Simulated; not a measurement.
# Scatterers in a linear Cu chain, part 5 of 5

Which defect blocks the current most, and in which spin?

DFT RPBE, plane waves, PAW; relaxation of a chain's period (the session's first sound run).

So far, transmission at the energy nearest the Fermi level, one spin: step 5 (transmission between the leads, defect one Cu replaced by Mg) 0.937; step 8 (transmission between the leads, defect one Cu replaced by Pb) 0.887.

## Step 10: A varied input

This step: DFT RPBE, plane waves, PAW; transmission of a junction in a chain; changed: kpoints.mp_grid.shift = [0.0, 0.0, 0.5], basis.ecutwfc = "400 eV".

System of this step: linear Cu chain, one Cu replaced by Mg. The cell holds 13 atoms: 12 Cu and 1 Mg. Cell: a = 7.500 Å, b = 7.500 Å, c = 30.637 Å, α = 90.0°, β = 90.0°, γ = 90.0°. Regions: held atoms, 8 atoms (8 Cu); free atoms, 5 atoms (4 Cu and 1 Mg). Vacuum lies along a and b. The structure's axis is c.

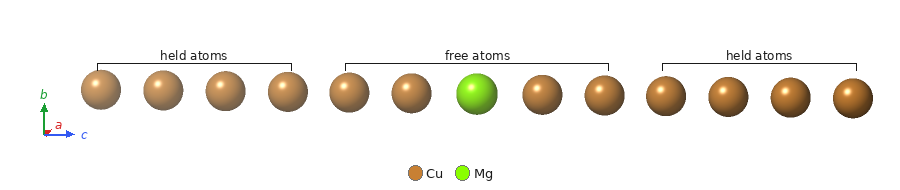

The cell of this step (copper orange, magnesium green).

The atoms of the transmission run (one Cu replaced by Mg) are kept and the input is varied, to see whether the result depends on it. The ELF is not written this time.

File input.yaml:

```yaml
crystal:
  lattice:
    - [7.5, 0.0, 0.0]
    - [0.0, 7.5, 0.0]
    - [0.0, 0.0, 30.6371046627]
  atoms:
    - { symbol: Cu, position: [0.5, 0.5, -2.0e-10] }
    - { symbol: Cu, position: [0.5, 0.5, 0.0765163303] }
    - { symbol: Cu, position: [0.5, 0.5, 0.1530326608] }
    - { symbol: Cu, position: [0.5, 0.5, 0.2295489908] }
    - { symbol: Cu, position: [0.5, 0.5, 0.3050069257] }
    - { symbol: Cu, position: [0.5, 0.5, 0.3813549014] }
    - { symbol: Mg, position: [0.5, 0.5, 0.4617418348] }
    - { symbol: Cu, position: [0.5, 0.5, 0.5421287683] }
    - { symbol: Cu, position: [0.5, 0.5, 0.618476744] }
    - { symbol: Cu, position: [0.5, 0.5, 0.6939346788] }
    - { symbol: Cu, position: [0.5, 0.5, 0.7704510088] }
    - { symbol: Cu, position: [0.5, 0.5, 0.8469673393] }
    - { symbol: Cu, position: [0.5, 0.5, 0.9234836698] }
kpoints:
  mp_grid: { grid: [1, 1, 4], shift: [0.0, 0.0, 0.5] }
scf:
  occupations: { method: fermi_dirac, width: 0.05 }
hamiltonian:
  xc: rpbe
output:
  transmission:
    e_range: [-2, 2]
    de: 0.035
    kmesh: [1, 1]
    reduced_basis: true
    leads: [[12, 0]]
  dos: { projected: true, e_range: [-4, 3] }
  write_potential: true
  write_density: true
  volumetric_format: npy
basis:
  ecutwfc: "400 eV"
```

Command:

```sh
dft run input.yaml --threads 4 --pin off --max-ram 8192MiB --backend cpu --events-out ev --progress --plain --runs-dir out
```

Numbers of over 12 decimals in the logs are rounded to 6 here.

The program printed:

```text
Warning: basis.ecutwfc = 400 eV is below the records' recommended 420 eV, and the density's cutoff is lower with it unless basis.ecutrho_ratio is high enough to keep the records' density cutoff: compare with a run at a higher cutoff
[...]
Crystal: 13 atoms, lattice volume = 1723.337 Å³
Basis set: ecut = 400 eV, 31331 PW (Γ)
Bands: 143, of which v1, the nominal top of the filled ones, is band 119 counted from 1 (118 counted from 0)
Symmetry: 16 space group operations
[...]
k-points: 2 of 4
[...]
SCF iter   1: F=—  HF=-81470.320392 eV  |F-HF|=—  |Δ(HF+E_count)|=         —  Δρ=6.29e-3  dr2=6.00e-1  ethr=1.77e-3  ⟨swp⟩=8.0  Hψ=1275  notcnv=0  defer=8
[...]
SCF iter  15: F=-81470.311372 eV  HF=-81470.311373 eV  |F-HF|=1.85e-7  |Δ(HF+E_count)|=   5.15e-8  Δρ=1.93e-6  dr2=7.76e-8  ethr=4.20e-11  ⟨swp⟩=12.0  Hψ=1144  notcnv=0
SCF 1 converged in 15 iterations: F = -81470.311372 eV  dr2 = 7.76e-8
[...]
transmission: 37 of 222 steps passed
transmission: 74 of 222 steps passed
[...]
transmission: 222 of 222 steps passed
[...]
SCF converged after 15 iterations
Free energy (F): -81470.311372 eV
[...]
Internal energy: -81470.169273 eV  (E = F + TS)
E sigma→0 (E₀):  -81470.240323 eV
Entropy (-TS):   -0.142099 eV (-10.931 meV/atom)
Fermi energy:    -2.989105 eV
[...]
--- Band table (eV) ---
  k-point 0: bands = [... 115 lower, -3.2001, -3.1509, -3.1058, -3.1058, -2.7704, -2.4806, -1.4466, -1.0257, ... 20 higher]
  k-point 1: bands = [... 115 lower, -3.1884, -3.1501, -3.1069, -3.1069, -2.9929, -2.1745, -1.8069, -0.6455, ... 20 higher]
--- Transmission ---
  basis      : 481 plane waves across, 37 finite elements along
  points     : 1, standing for a mesh of 1 x 1
[...]
filled         : 50.3 meV over the level at which it is neutral
    channels       : 1.000000e0 a spin
[...]
junction   : crystal 0 to crystal 0, -0.47 to 27.82 Å
    transmission   : 9.375275e-1 a spin
[...]
conductance    : 1.2913e14 S/m² at 300 K (1.3077e14 on every other energy)
[...]
resistance     : 8.7384e-4 Ω µm² beyond half of each lead's own
```

It took 47 s on 4 threads of Arm Neoverse V1, shared host; peak memory 2.3 GiB.

Numbers from this step:

| Property | Result |
| --- | --- |
| energy at zero smearing | -81470.2403 eV |
| transmission at the energy nearest the Fermi level, one spin | 0.9375 |
| step of the lead's Hamiltonian | 5.1 meV |
| conductance of the junction | 0.9375 G₀ |

The transmission, one spin by energy, zero at the Fermi level:

| energy (eV) | transmission, one spin |
| --- | --- |
| -2.0000 | 0.840 |
| -1.7550 | 0.870 |
| -1.5800 | 1.18 |
| -1.5100 | 0.956 |
| -1.2650 | 1.01 |
| -0.9850 | 0.421 |
| -0.7400 | 0.970 |
| -0.4950 | 0.981 |
| -0.4600 | 0.981 |
| -0.2500 | 0.969 |
| -0.0050 | 0.938 |
| 0.2400 | 0.937 |
| 0.4850 | 0.935 |
| 0.7650 | 0.934 |
| 1.0100 | 0.933 |
| 1.2550 | 0.929 |
| 1.5000 | 0.922 |
| 1.7450 | 0.911 |

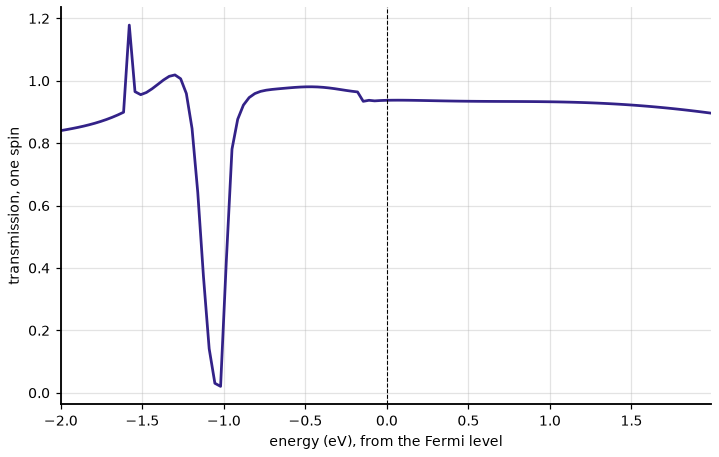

Transmission, one spin against energy.

The open channels of the lead, one spin by energy, zero at the Fermi level:

| energy (eV) | open channels of the lead, one spin |
| --- | --- |
| -2.000 | 1 |
| -1.510 | 3 |
| -0.985 | 4 |
| -0.495 | 6 |
| -0.005 | 1 |
| 0.485 | 1 |
| 1.010 | 1 |
| 1.500 | 1 |

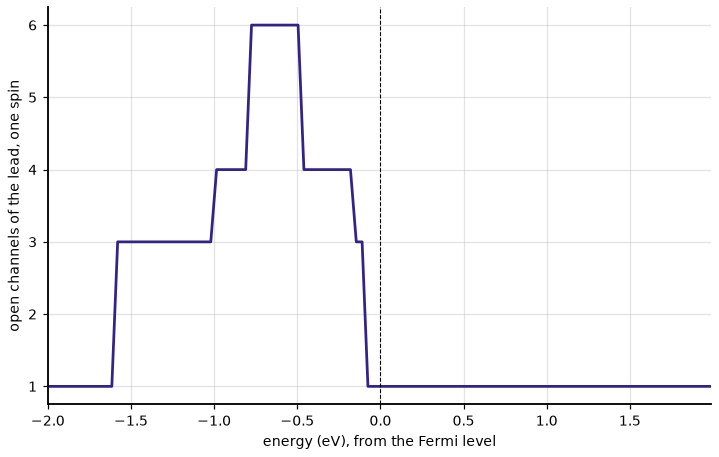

Open channels of the lead, one spin, plotted against energy.

It took 47 s against 69 s for the run it varies, and the conductance is 0.937 G₀ against 0.937 G₀.

The transmission at the energy nearest the Fermi level, one spin, channels at the energy nearest the Fermi level, one spin, step of the lead's Hamiltonian and conductance of the junction stay within 0.2 % plus 0.001 of the run it varies.

## Step 11: Outcome

```json
{
  "conductance of the perfect wire": "1.07 G₀",
  "conductance, one Cu replaced by Mg": "0.937 G₀",
  "thermopower, one Cu replaced by Mg": "-0.0456 μV/K",
  "conductance, one Cu replaced by Pb": "0.886 G₀",
  "thermopower, one Cu replaced by Pb": "1.76 μV/K"
}
```

In words: The lowest conductance comes with one Cu replaced by Pb (0.886 G₀) and the highest with one Cu replaced by Mg (0.937 G₀). With one Cu replaced by Mg, 89 % of the conductance of that run's own lead (1.06 G₀) is left, so it scatters little at the Fermi level. With one Cu replaced by Pb, 82 % of the conductance of that run's own lead (1.08 G₀) is left. Transport is coherent and elastic here: the atoms are frozen, so scattering by vibrations plays no part. Spin-orbit coupling is left out, which matters for the bands of heavy atoms. One term of the program's error estimate for a conductance, of a junction or of the perfect wire, reaches 24 % in this session. Conductances of a perfect chain off the multiples of half a G0 come from band edges within the thermal window; the square box also splits pairs of bands that an isolated chain keeps degenerate, which moves such edges. The lead's cell of one atom keeps the chain straight and evenly spaced; a zigzag or dimerised form may lie lower.

[Logs are printed without paths, hosts, clocks, repeated set-up lines and the standing remarks that a program may print on its own settings, such as how far it seeks lower states.]

[Hosts, paths, dates, database ids (printed as entryN), source tags and the programs' standing remarks are cut or masked in the printed files.]
